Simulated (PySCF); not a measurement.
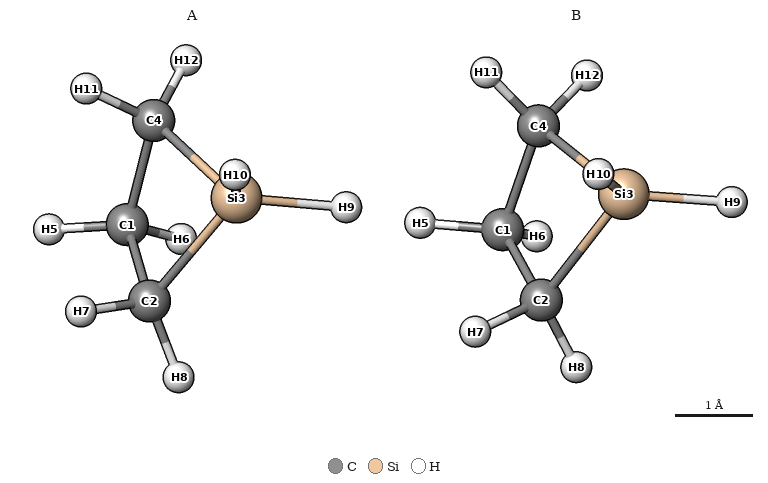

Two geometries of C3H8Si, drawn at one scale. One is the start of a relaxation, the other its converged end. A ball-and-stick model, seen from a free direction.

All numbers below come from PySCF 2.14.0, density-fitted response routines, PBE0-D3(BJ)/def2-SVP geometry optimisation, gas phase. 

Question: Which one is relaxed?

Answer: Structure A is the relaxed one. The start comes from GFN2-xTB. Its atoms were then displaced at random by about 0.03 Å. The largest move after the best rigid fit is that of H5, 0.42 Å. Largest moves by element: H 0.42 Å, Si 0.14 Å, C 0.13 Å. Near-neighbour distances that change, for instance: Si3–H10 1.403 → 1.497 Å, Si3–C4 1.971 → 1.897 Å, C4–H12 1.162 → 1.099 Å, C2–Si3 1.960 → 1.897 Å. Bond angles that change, for instance: C1–C4–H11 122.1° → 111.1°, C4–C1–H5 104.6° → 114.9°, Si3–C4–H12 112.3° → 122.0°. Among other motions, torsion angles change about C1–C4 by about 20°. The energy falls by 73.7 kJ/mol in 14 geometry steps.

Run time: the PBE0-D3(BJ)/def2-SVP geometry optimisation behind this (12 atoms in its input) took 43 s (wall time) on one thread of Arm Neoverse V1, with a peak memory of 0.4 GiB. The host was shared with other jobs, which can slow a run.
